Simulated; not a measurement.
Run report: AlSiH$_{4}$OF$_{3}$, geometry relaxation

- system: AlSiH$_{4}$OF$_{3}$
- method: RKS PBE-D4/cc-pVDZ

The input holds or restrains some coordinates. It belongs to a series of runs on one base structure; here: pulled along the bonds that form and break, towards end A.

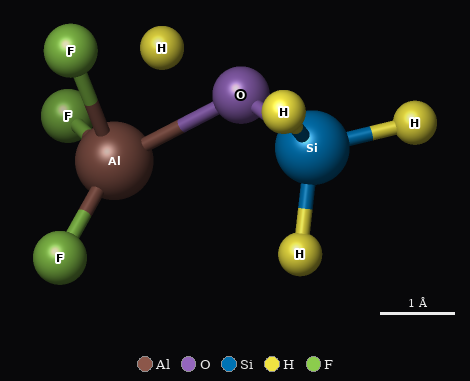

Figure 1. The starting structure (ball-and-stick view, seen at a tilt). Sticks mark near contacts.

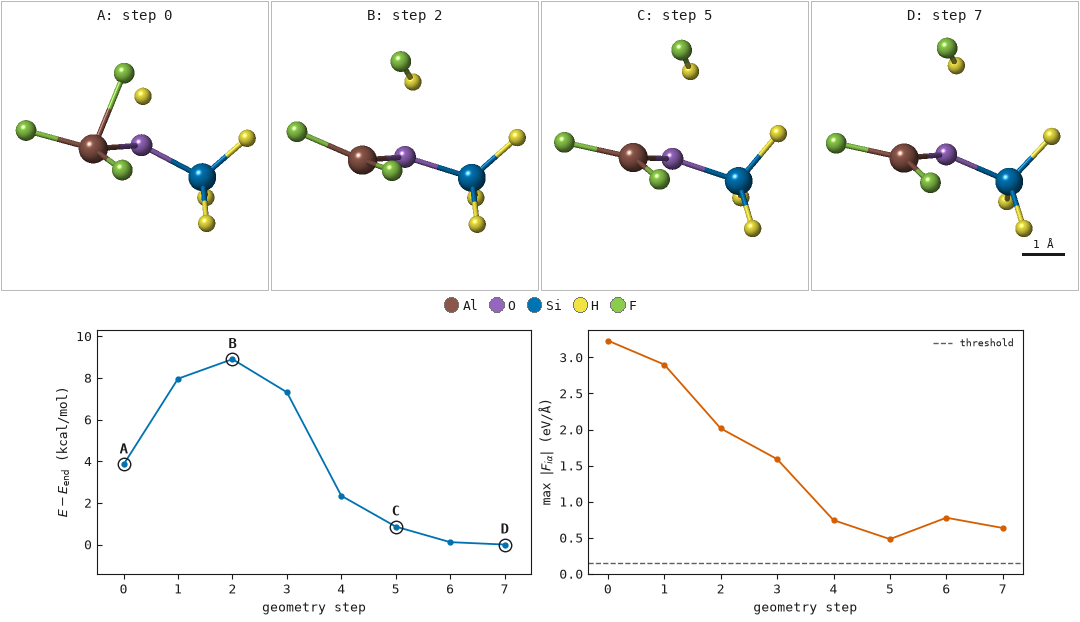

Figure 2. Frames of the restrained relaxation (ball-and-stick view, seen at a tilt) above the curves, on which the letters mark them (the first geometry is step 0 here and step 1 in the log).

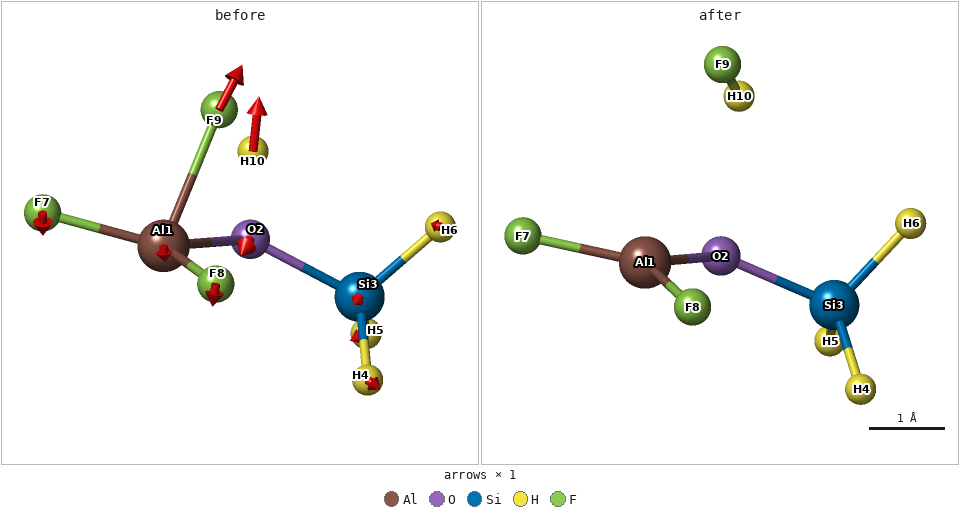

Figure 3. Before (left) and after (right) the restrained relaxation, at one scale (ball-and-stick view, seen at a tilt). The red arrows give the displacements, at true length. The largest move after the best rigid fit is that of H10, 0.75 Å. By element the largest moves are H 0.75 Å, F 0.70 Å, O 0.36 Å, Al 0.24 Å, Si 0.16 Å. Among the contacts that change: Al1–F9 1.990 → 2.873 Å, Al1–O2 2.130 → 1.763 Å, F9–H10 1.251 → 0.937 Å, Si3–H4 1.460 → 1.507 Å. New bonds form: F9–H10 (1.25 → 0.94 Å). Bonds break: Al1–F9 (1.99 → 2.87 Å). Among the angles that change: Al1–O2–Si3 125.0° → 133.3°. After 7 geometry steps the energy has fallen by 3.85 kcal/mol. The largest force component goes from 3.2 to 0.64 eV/Å. (Atoms are counted from 1 in the order of the input.)

These pictures come from the run below.

**The input**
```yaml
crystal:
  periodic: [false, false, false]
  atoms:
    - { symbol: Al, position_ang: [0.0, 0.0, 0.0] }
    - { symbol: O, position_ang: [0.0, 0.0, 2.13] }
    - { symbol: Si, position_ang: [-1.3147, -0.4067, 3.0936] }
    - { symbol: H, position_ang: [-2.239, -1.2403, 2.3304] }
    - { symbol: H, position_ang: [-0.8506, -1.1432, 4.2657] }
    - { symbol: H, position_ang: [-1.9987, 0.8095, 3.5233] }
    - { symbol: F, position_ang: [1.4635, 0.0, -0.845] }
    - { symbol: F, position_ang: [-1.4635, 0.0, -0.845] }
    - { symbol: F, position_ang: [0.0892, 1.8864, 0.6275] }
    - { symbol: H, position_ang: [0.0593, 1.2535, 1.7062] }
basis:
  gaussian: { orbitals: cc-pVDZ }
hamiltonian:
  xc: pbe
  dispersion: d4
relax:
  f_tol: 0.15
  max_steps: 25
  restrain:
    - { distance: [0, 8], at: 2.89, k: 30.0 }
    - { distance: [9, 1], at: 2.21, k: 30.0 }
    - { distance: [0, 1], at: 1.78, k: 30.0 }
    - { distance: [9, 8], at: 0.92, k: 30.0 }
```

Run as:
```bash
dft run input.yaml --threads 4 --pin off --max-ram 5120MiB --backend cpu --events-out ev --progress --plain --runs-dir out
```

**What the program printed**
```
The last accepted step is kept in [file] (removed where the run ends without a failure and the disk answers)
Engine: dft, aarch64-unknown-linux-gnu
Functional definition: PBE
  parameter kappa = 0.804
  parameter beta = 0.06672455060314922
  exchange = pbe_x(kappa = kappa, mu = beta*pi^2/3)
  correlation = pbe_c(beta = beta)
1266 factors; their error is unknown
mean field evaluation 1: about -24716.3417 eV, gradient 7.3e1 eV
mean field evaluation 2: about -24675.7273 eV, gradient 1.7e2 eV
mean field evaluation 4: about -24725.1816 eV, gradient 1.3e1 eV
mean field evaluation 8: about -24725.4731 eV, gradient 2.3e-1 eV
mean field evaluation 16: about -24725.4129 eV, gradient 4.0e-4 eV
mean field -24725.41287107 eV, -908.6421635252 hartree, gradient 1.0e-5 eV, S^2 0.000000; 0 other end points of the search recorded, 0 dependent functions left out
the calculation of the forces begins
reference -24725.41292287 eV, -908.6421654288 hartree; 33, 33 occupied and 79, 79 virtual orbitals, 1266 factors
relax step   1: F+E_penalty+E_count = -24725.60616644 eV  Δ(F+E_penalty+E_count) = +0.000e0 eV  max|allowed force component| = 3.233e0 eV/Å  E_restraint = 27.39111252 eV  max|allowed force component, restraints' pulls added| = 2.950e1 eV/Å  Δτ_max = 0.0000 Å  (29 SCF iters, accepted)
  distance Al 0 - F 8 = 1.9900 Å
  distance H 9 - O 1 = 1.3245 Å
  distance Al 0 - O 1 = 2.1300 Å
  distance H 9 - F 8 = 1.2510 Å
these checks for a lower state are left out or cut short: starts, cluster_reference, orbital_swaps, neighbouring_geometries, increment
1266 factors; their error is unknown
mean field -24725.23384595 eV, -908.6355844732 hartree, gradient 1.1e-5 eV, S^2 0.000000; 0 other end points of the search recorded, 0 dependent functions left out
the calculation of the forces begins
reference -24725.23389701 eV, -908.6355863498 hartree; 33, 33 occupied and 79, 79 virtual orbitals, 1266 factors
relax step   2: F+E_penalty+E_count = -24725.42755121 eV  Δ(F+E_penalty+E_count) = +1.786e-1 eV  max|allowed force component| = 2.901e0 eV/Å  E_restraint = 11.23608695 eV  max|allowed force component, restraints' pulls added| = 2.010e1 eV/Å  Δτ_max = 0.1997 Å  (36 SCF iters, accepted)
  distance Al 0 - F 8 = 2.2987 Å
  distance H 9 - O 1 = 1.6432 Å
  distance Al 0 - O 1 = 2.0043 Å
  distance H 9 - F 8 = 1.0871 Å
these checks for a lower state are left out or cut short: starts, cluster_reference, orbital_swaps, neighbouring_geometries, increment
1266 factors; their error is unknown
mean field evaluation 32: about -24725.1893 eV, gradient 9.6e-6 eV
mean field -24725.18932125 eV, -908.6339482207 hartree, gradient 2.2e-5 eV, S^2 0.000000; 0 other end points of the search recorded, 0 dependent functions left out
the calculation of the forces begins
reference -24725.18937120 eV, -908.6339500562 hartree; 33, 33 occupied and 79, 79 virtual orbitals, 1266 factors
relax step   3: F+E_penalty+E_count = -24725.38685924 eV  Δ(F+E_penalty+E_count) = +4.069e-2 eV  max|allowed force component| = 2.016e0 eV/Å  E_restraint = 2.70112080 eV  max|allowed force component, restraints' pulls added| = 8.614e0 eV/Å  Δτ_max = 0.1947 Å  (34 SCF iters, accepted)
  distance Al 0 - F 8 = 2.5691 Å
  distance H 9 - O 1 = 1.9562 Å
  distance Al 0 - O 1 = 1.8902 Å
  distance H 9 - F 8 = 0.9428 Å
these checks for a lower state are left out or cut short: starts, cluster_reference, orbital_swaps, neighbouring_geometries, increment
1266 factors; their error is unknown
mean field -24725.25732381 eV, -908.6364472687 hartree, gradient 2.4e-5 eV, S^2 0.000000; 0 other end points of the search recorded, 0 dependent functions left out
the calculation of the forces begins
reference -24725.25737318 eV, -908.6364490831 hartree; 33, 33 occupied and 79, 79 virtual orbitals, 1266 factors
relax step   4: F+E_penalty+E_count = -24725.45573039 eV  Δ(F+E_penalty+E_count) = -6.887e-2 eV  max|allowed force component| = 1.591e0 eV/Å  E_restraint = 0.06582525 eV  max|allowed force component, restraints' pulls added| = 2.386e0 eV/Å  Δτ_max = 0.1945 Å  (30 SCF iters, accepted)
  distance Al 0 - F 8 = 2.8243 Å
  distance H 9 - O 1 = 2.2042 Å
  distance Al 0 - O 1 = 1.7741 Å
  distance H 9 - F 8 = 0.9170 Å
these checks for a lower state are left out or cut short: starts, cluster_reference, orbital_swaps, neighbouring_geometries, increment
1266 factors; their error is unknown
mean field -24725.47683396 eV, -908.6445141179 hartree, gradient 6.8e-5 eV, S^2 0.000000; 0 other end points of the search recorded, 0 dependent functions left out
the calculation of the forces begins
reference -24725.47688418 eV, -908.6445159634 hartree; 33, 33 occupied and 79, 79 virtual orbitals, 1266 factors
relax step   5: F+E_penalty+E_count = -24725.67131347 eV  Δ(F+E_penalty+E_count) = -2.156e-1 eV  max|allowed force component| = 7.447e-1 eV/Å  E_restraint = 0.02658361 eV  max|allowed force component, restraints' pulls added| = 1.052e0 eV/Å  Δτ_max = 0.1985 Å  (32 SCF iters, accepted)
  distance Al 0 - F 8 = 2.8605 Å
  distance H 9 - O 1 = 2.2052 Å
  distance Al 0 - O 1 = 1.7691 Å
  distance H 9 - F 8 = 0.9476 Å
these checks for a lower state are left out or cut short: starts, cluster_reference, orbital_swaps, neighbouring_geometries, increment
1266 factors; their error is unknown
mean field -24725.53926990 eV, -908.6468085964 hartree, gradient 1.3e-5 eV, S^2 0.000000; 0 other end points of the search recorded, 0 dependent functions left out
the calculation of the forces begins
reference -24725.53932022 eV, -908.6468104457 hartree; 33, 33 occupied and 79, 79 virtual orbitals, 1266 factors
relax step   6: F+E_penalty+E_count = -24725.73551316 eV  Δ(F+E_penalty+E_count) = -6.420e-2 eV  max|allowed force component| = 4.823e-1 eV/Å  E_restraint = 0.01761162 eV  max|allowed force component, restraints' pulls added| = 6.630e-1 eV/Å  Δτ_max = 0.1629 Å  (28 SCF iters, accepted)
  distance Al 0 - F 8 = 2.8694 Å
  distance H 9 - O 1 = 2.2099 Å
  distance Al 0 - O 1 = 1.7653 Å
  distance H 9 - F 8 = 0.9431 Å
these checks for a lower state are left out or cut short: starts, cluster_reference, orbital_swaps, neighbouring_geometries, increment
1266 factors; their error is unknown
mean field -24725.57196910 eV, -908.6480102697 hartree, gradient 8.1e-6 eV, S^2 0.000000; 0 other end points of the search recorded, 0 dependent functions left out
the calculation of the forces begins
reference -24725.57201937 eV, -908.6480121172 hartree; 33, 33 occupied and 79, 79 virtual orbitals, 1266 factors
relax step   7: F+E_penalty+E_count = -24725.76789279 eV  Δ(F+E_penalty+E_count) = -3.238e-2 eV  max|allowed force component| = 7.788e-1 eV/Å  E_restraint = 0.01231127 eV  max|allowed force component, restraints' pulls added| = 1.655e-1 eV/Å  Δτ_max = 0.1554 Å  (30 SCF iters, accepted)
  distance Al 0 - F 8 = 2.8727 Å
  distance H 9 - O 1 = 2.2040 Å
  distance Al 0 - O 1 = 1.7648 Å
  distance H 9 - F 8 = 0.9359 Å
these checks for a lower state are left out or cut short: starts, cluster_reference, orbital_swaps, neighbouring_geometries, increment
1266 factors; their error is unknown
mean field evaluation 64: about -24725.6369 eV, gradient 3.8e-2 eV
mean field -24725.57757682 eV, -908.6482163497 hartree, gradient 6.8e-5 eV, S^2 0.000000; 0 other end points of the search recorded, 0 dependent functions left out
the calculation of the forces begins
reference -24725.57762710 eV, -908.6482181973 hartree; 33, 33 occupied and 79, 79 virtual orbitals, 1266 factors
relax step   8: F+E_penalty+E_count = -24725.77292264 eV  Δ(F+E_penalty+E_count) = -5.030e-3 eV  max|allowed force component| = 6.367e-1 eV/Å  E_restraint = 0.01321446 eV  max|allowed force component, restraints' pulls added| = 5.113e-2 eV/Å  Δτ_max = 0.0701 Å  (25 SCF iters, accepted)
  distance Al 0 - F 8 = 2.8726 Å
  distance H 9 - O 1 = 2.2058 Å
  distance Al 0 - O 1 = 1.7631 Å
  distance H 9 - F 8 = 0.9366 Å
1266 factors; their error is unknown
mean field -24725.57757682 eV, -908.6482163497 hartree, gradient 6.8e-5 eV, S^2 0.000000; 1 other end points of the search recorded, 0 dependent functions left out
the calculation of the forces begins
reference -24725.57762710 eV, -908.6482181973 hartree; 33, 33 occupied and 79, 79 virtual orbitals, 1266 factors
Total energy: -24725.77297292 eV, -908.6553970239 hartree
Atom 0 at    -0.039263    -0.228768     0.077886 Å, force     0.009668     0.515673     0.636655 eV/Å
Atom 1 at    -0.100881    -0.184300     1.839382 Å, force     0.013942     0.103339    -0.480494 eV/Å
Atom 2 at    -1.334788    -0.508550     2.979701 Å, force     0.040810     0.051132    -0.001134 eV/Å
Atom 3 at    -2.452686    -1.304141     2.355983 Å, force    -0.010511    -0.015298    -0.006898 eV/Å
Atom 4 at    -0.720320    -1.273140     4.121907 Å, force    -0.003367    -0.008701     0.000614 eV/Å
Atom 5 at    -1.868415     0.813459     3.478148 Å, force    -0.004548    -0.014857     0.007699 eV/Å
Atom 6 at     1.460565    -0.328266    -0.693389 Å, force    -0.003996     0.005334     0.014370 eV/Å
Atom 7 at    -1.476013    -0.338003    -0.806646 Å, force    -0.010359    -0.008021    -0.019698 eV/Å
Atom 8 at     0.093233     2.511989     0.927744 Å, force    -0.063516    -0.233280    -0.559157 eV/Å
Atom 9 at     0.184069     1.998921     1.705985 Å, force     0.031876    -0.395321     0.408043 eV/Å
Dipole moment:    -0.122460    -0.113904     0.512386 e Å
```

**Trajectory as extended XYZ (Å, eV, eV/Å), 8 frames, from step=1 to step=8**
```
10
Properties=species:S:1:pos:R:3:forces:R:3 step=1 energy=-24725.60617
Al    0.0000    0.0000    0.0000    0.2079   2.6418   1.6880
O     0.0000    0.0000    2.1300    1.1075   1.4020  -3.2326
Si   -1.3147   -0.4067    3.0936   -0.5541  -0.2094   0.4319
H    -2.2390   -1.2403    2.3304   -0.5664  -0.5290  -0.4948
H    -0.8506   -1.1432    4.2657    0.3595  -0.4314   0.6572
H    -1.9987    0.8095    3.5233   -0.3829   0.7707   0.2289
F     1.4635    0.0000   -0.8450    0.1531  -0.7508   0.1128
F    -1.4635    0.0000   -0.8450   -0.1797  -0.6340   0.2062
F     0.0892    1.8864    0.6275   -0.1449  -1.5939   1.0081
H     0.0593    1.2535    1.7062    0.0001  -0.6660  -0.6056
10
Properties=species:S:1:pos:R:3:forces:R:3 step=2 energy=-24725.42755
Al   -0.0035   -0.1449    0.0437    0.1160   2.1914   1.8930
O    -0.0031   -0.1516    2.0480    0.5685   0.8705  -2.9007
Si   -1.3173   -0.4158    3.0927   -0.0824  -0.3945  -0.2415
H    -2.2501   -1.2487    2.3259   -0.6823  -0.4490  -0.2424
H    -0.8458   -1.1497    4.2745    0.2879  -0.2902   0.5570
H    -1.9996    0.8196    3.5235   -0.1201   0.6153   0.0718
F     1.4553   -0.0166   -0.8327   -0.2522  -0.6158   0.3851
F    -1.4590   -0.0145   -0.8327    0.1659  -0.5301   0.3553
F     0.0961    2.0486    0.7240   -0.1560  -2.2589   1.7937
H     0.0725    1.4330    1.6197    0.1547   0.8614  -1.6713
10
Properties=species:S:1:pos:R:3:forces:R:3 step=3 energy=-24725.38686
Al   -0.0089   -0.2903    0.0800    0.1484   2.0161   1.0676
O    -0.0059   -0.2920    1.9701    0.1345   0.5588  -1.9831
Si   -1.3140   -0.4240    3.0827    0.2104  -0.5818  -0.6017
H    -2.2628   -1.2553    2.3247   -0.7405  -0.3689  -0.0785
H    -0.8420   -1.1518    4.2813    0.2491  -0.1543   0.3853
H    -1.9976    0.8271    3.5218    0.1364   0.4644  -0.1050
F     1.4445   -0.0251   -0.8210   -0.6858  -0.7089   0.6769
F    -1.4515   -0.0219   -0.8237    0.5114  -0.6167   0.5585
F     0.1008    2.1724    0.8034   -0.0922  -0.2144  -0.5565
H     0.0829    1.6202    1.5674    0.1282  -0.3943   0.6365
10
Properties=species:S:1:pos:R:3:forces:R:3 step=4 energy=-24725.45573
Al   -0.0173   -0.3600    0.0998    0.1215   1.5908   0.1365
O    -0.0156   -0.3833    1.8737   -0.2577   0.4227  -0.1669
Si   -1.3054   -0.4644    3.0365    0.1733  -0.3633  -0.4044
H    -2.3239   -1.2825    2.3287   -0.4647  -0.2212   0.0515
H    -0.8214   -1.1482    4.2803    0.1793  -0.0610   0.0006
H    -1.9540    0.8324    3.4858    0.3428   0.1171  -0.3081
F     1.4164   -0.1011   -0.7905   -0.2107  -0.5236   0.3731
F    -1.4364   -0.0889   -0.8045    0.0958  -0.4637   0.2919
F     0.0987    2.3540    0.8727   -0.0974   0.4387  -1.2930
H     0.1043    1.8011    1.6043    0.1178  -0.9364   1.3188
10
Properties=species:S:1:pos:R:3:forces:R:3 step=5 energy=-24725.67131
Al   -0.0255   -0.2000    0.1124    0.0570   0.1921  -0.4607
O    -0.0337   -0.3180    1.8775   -0.2238   0.4671  -0.4064
Si   -1.3299   -0.5204    3.0103    0.2132   0.2364  -0.1663
H    -2.4002   -1.3315    2.3441   -0.1282  -0.1120   0.0521
H    -0.7880   -1.1781    4.2513    0.0490  -0.0850  -0.0979
H    -1.8917    0.8311    3.4205    0.1084  -0.0982  -0.1484
F     1.4295   -0.2750   -0.8016   -0.5546   0.0600   0.6110
F    -1.4643   -0.2415   -0.8268    0.4771   0.0345   0.5479
F     0.0775    2.5285    0.9650   -0.0296  -0.7447  -0.1834
H     0.1717    1.8641    1.6340    0.0314   0.0499   0.2521
10
Properties=species:S:1:pos:R:3:forces:R:3 step=6 energy=-24725.73551
Al   -0.0172   -0.2298    0.0753    0.0767   0.3549  -0.0165
O    -0.0316   -0.3241    1.8381   -0.2409   0.3030  -0.3285
Si   -1.3139   -0.4912    2.9826    0.2351   0.0323  -0.2227
H    -2.4201   -1.3079    2.3722   -0.0745  -0.0158   0.0479
H    -0.7529   -1.1595    4.2092    0.0060  -0.0134  -0.0300
H    -1.8241    0.8876    3.3539    0.0445  -0.0722  -0.0576
F     1.4444   -0.3138   -0.8037   -0.3417   0.0376   0.3851
F    -1.4563   -0.2581   -0.8428    0.2732   0.0130   0.3423
F     0.0373    2.4740    1.0345   -0.0429  -0.4823  -0.3029
H     0.0799    1.8819    1.7674    0.0644  -0.1572   0.1829
10
Properties=species:S:1:pos:R:3:forces:R:3 step=7 energy=-24725.76789
Al   -0.0418   -0.2393    0.0725   -0.0338   0.5776   0.7788
O    -0.1031   -0.1968    1.8358    0.1596   0.1381  -0.6200
Si   -1.3376   -0.5003    2.9696   -0.0880  -0.0452   0.1047
H    -2.4571   -1.2991    2.3441    0.0276   0.0035   0.0432
H    -0.7176   -1.2501    4.1221   -0.0541   0.0028  -0.0186
H    -1.8750    0.8270    3.4535    0.0068  -0.0196   0.0033
F     1.4485   -0.2627   -0.7148    0.0772  -0.0325  -0.0334
F    -1.4907   -0.3962   -0.7804   -0.0502  -0.0199  -0.0810
F     0.1334    2.4908    0.9491   -0.0798  -0.1860  -0.5812
H     0.1865    1.9858    1.7353    0.0346  -0.4188   0.4042
10
Properties=species:S:1:pos:R:3:forces:R:3 step=8 energy=-24725.77292
Al   -0.0393   -0.2288    0.0779    0.0097   0.5157   0.6367
O    -0.1009   -0.1843    1.8394    0.0139   0.1033  -0.4805
Si   -1.3348   -0.5085    2.9797    0.0408   0.0511  -0.0011
H    -2.4527   -1.3041    2.3560   -0.0105  -0.0153  -0.0069
H    -0.7203   -1.2731    4.1219   -0.0034  -0.0087   0.0006
H    -1.8684    0.8135    3.4781   -0.0045  -0.0149   0.0077
F     1.4606   -0.3283   -0.6934   -0.0040   0.0053   0.0144
F    -1.4760   -0.3380   -0.8066   -0.0104  -0.0080  -0.0197
F     0.0932    2.5120    0.9277   -0.0635  -0.2333  -0.5592
H     0.1841    1.9989    1.7060    0.0319  -0.3953   0.4080
```

**Summary**

| quantity | value |
| --- | --- |
| outcome | converged under the restraints of the input |
| total energy | −24725.7730 eV |
| mean-field energy | −24725.5776 eV |
| largest force (length of the vector) at the end, held atoms and coordinates included | 0.819 eV/Å |
| hardware | 4 threads of Arm Neoverse V2, 24 GiB of memory available, shared host |
| wall time | 11 s (CPU time 41 s) |
| peak memory | 0.17 GiB |
